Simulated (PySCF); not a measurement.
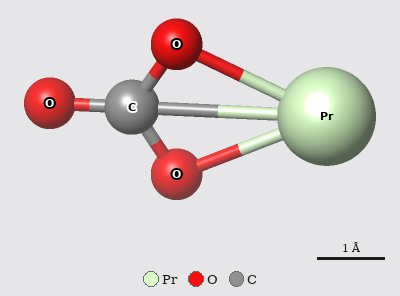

This is the input geometry for a relaxation of PrCO₃ (charge +1). Style: ball-and-stick. Shown from a free direction.

These are results of PySCF 2.14.0, RKS PBE0, Pr lcecp-1-SVP with ECP48, O def2-SVP, C def2-SVP; non-relativistic Hamiltonian with scalar-relativistic core potentials; density fitting, not measurements.

Input
```
mol = gto.M(atom='''
Pr     0.00000     0.00000    -0.87624
O      1.10000    -0.00000     1.40766
O     -1.10000     0.00000     1.40766
C      0.00000     0.00000     2.08766
O      0.00000     0.00000     3.33766''',
    basis={'Pr': 'lcecp-1-SVP', 'O': 'def2-SVP', 'C': 'def2-SVP'},
    ecp={'Pr': 'lcecp-1-SVP'},
    charge=1, spin=0)
mf = dft.RKS(mol, xc='PBE0')
mf.grids.atom_grid = (50, 194)  # f atoms: at least (60, 302), unpruned
mf = mf.density_fit()  # Pr AutoAux, O def2-universal-JKFIT, C def2-universal-JKFIT
mf.conv_tol = 1e-08; mf.max_cycle = 55
mf.kernel(dm0)
# quasi-Newton relaxation in Cartesian coordinates to a largest gradient under 0.00045 Eh/bohr, steps kept in the point group
```

Launched with:
```bash
OMP_NUM_THREADS=2 python run.py
```

Question: What does the optimiser find from here?

Answer: Over 7 geometry steps the energy falls by 56.7 kcal/mol. Largest force component: 6 eV/Å at the start, 0.0032 eV/Å at the end. Pr1 moves most after the best rigid fit: 0.36 Å. By element the largest moves are Pr 0.36 Å, O 0.15 Å. C stays in place. Among the contacts that change: Pr1–O2 2.535 → 2.092 Å, Pr1–C4 2.964 → 2.611 Å, O2–C4 1.293 → 1.377 Å, C4–O5 1.250 → 1.174 Å. Bond angles that change, for instance: O2–Pr1–O3 51.4° → 63.3°, O2–C4–O3 116.6° → 105.8°, O2–Pr1–C4 25.7° → 31.7°. The run took 22 s on 2 threads of Arm Neoverse V1, with other jobs on the host, peak memory 0.71 GiB.

Step by step:

```tsv
step	E − E(0), kcal/mol	largest force component, eV/Å
0	0.00	6.0310
1	-28.68	5.8442
2	-52.03	4.7240
3	-55.48	1.5635
4	-56.59	0.5863
5	-56.70	0.1394
6	-56.71	0.0619
7	-56.71	0.0032
```

The structure at the end:

```xyz
5

Pr    0.0000    0.0000   -0.5185
O     1.0984    0.0000    1.2622
O    -1.0984    0.0000    1.2622
C     0.0000    0.0000    2.0922
O     0.0000    0.0000    3.2663
```

After the run, drawn alike:

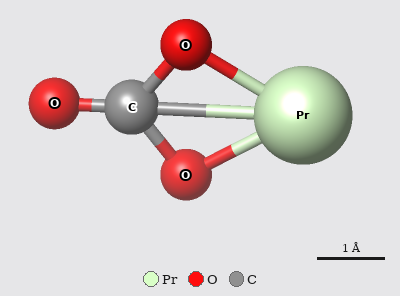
